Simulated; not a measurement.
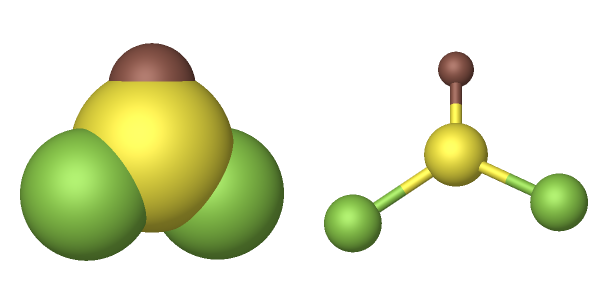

Two views of one molecule. Colours: aluminium yellow, hydrogen brown, chlorine green.

Identify the structure.

It has 4 atoms: 1 aluminium, 2 chlorine and 1 hydrogen (AlCl2H). This geometry has C2v symmetry. All atoms lie on one plane. Coordination: 1 Al trigonal planar.

The parts below concern this one geometry. Atoms keep their numbers from picture to picture. The computed structure is the end point of a PBE0-D4/def2-TZVP optimisation.

### Geometry

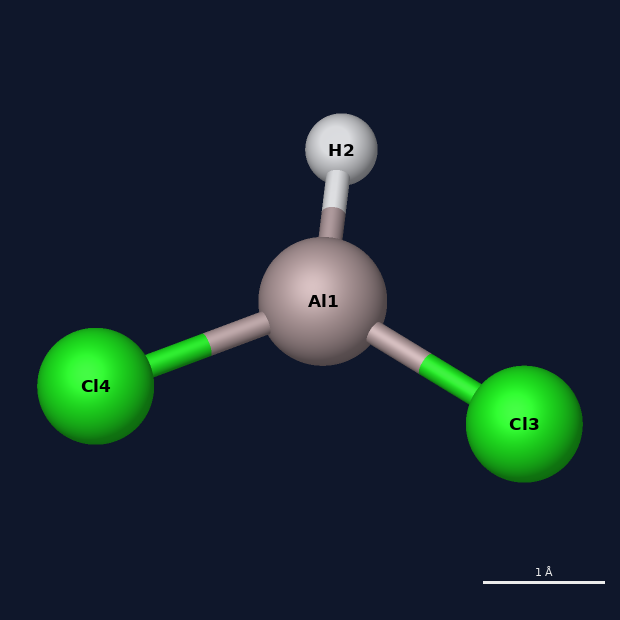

Numbered structure.

Which atoms are bonded, and how long are the bonds?

```json
{"bond": "Al1–H2", "length (Å)": "1.563"}
{"bond": "Al1–Cl3", "length (Å)": "2.082"}
{"bond": "Al1–Cl4", "length (Å)": "2.082"}
```

### Vibrations

Harmonic vibrations computed with RKS PBE0-D4/def2-TZVP at a stationary point of the same level.

> List the wavenumbers.

6 modes: 160, 451, 482, 585, 658, 2012 cm⁻¹.

### Charges

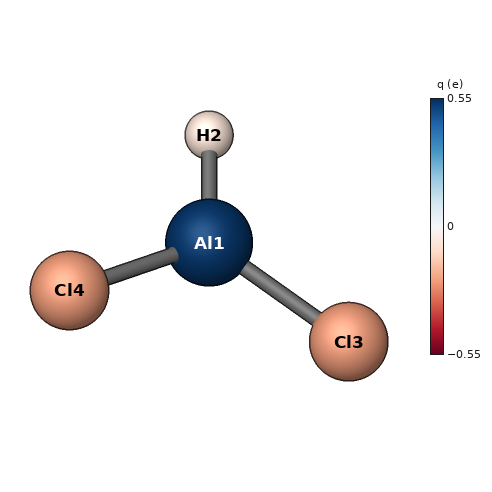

Atoms are coloured by their Mulliken charges. Method: RKS PBE0-D4/def2-TZVP.

List the Mulliken charges.

```json
{"atom": "Al1", "value (e)": "0.53"}
{"atom": "H2", "value (e)": "−0.07"}
{"atom": "Cl3", "value (e)": "−0.23"}
{"atom": "Cl4", "value (e)": "−0.23"}
```

### Dipole moment

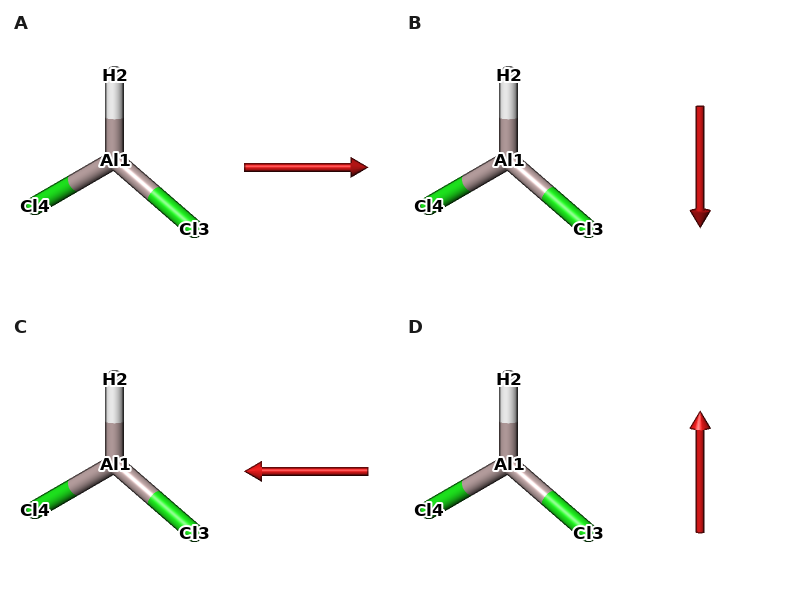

The same molecule four times, each with an arrow. Method: RKS PBE0-D4/def2-TZVP.

> Which arrow points along the dipole moment, from the negative to the positive end?

D. The dipole moment is 1.02 D; it points from the side of Cl3, Cl4 to the side of H2 (the outermost atoms at the two ends).

Mulliken values depend strongly on the basis set and can even reverse the polarity of a bond.

Wall time of the runs with 4 atoms in the input: PBE0-D4/def2-TZVP relaxation, 11 s; PBE0-D4/def2-TZVP vibrational analysis, 12 s. They ran on 4 threads of Intel Xeon at 2.5 GHz. Launch command: `dft run in.yaml --threads 4 --pin off --events-out ev --progress --plain --max-ram 9574MiB`. The times give a sense of scale, and aren't a controlled comparison. The hosts were shared, and the program was a development build.
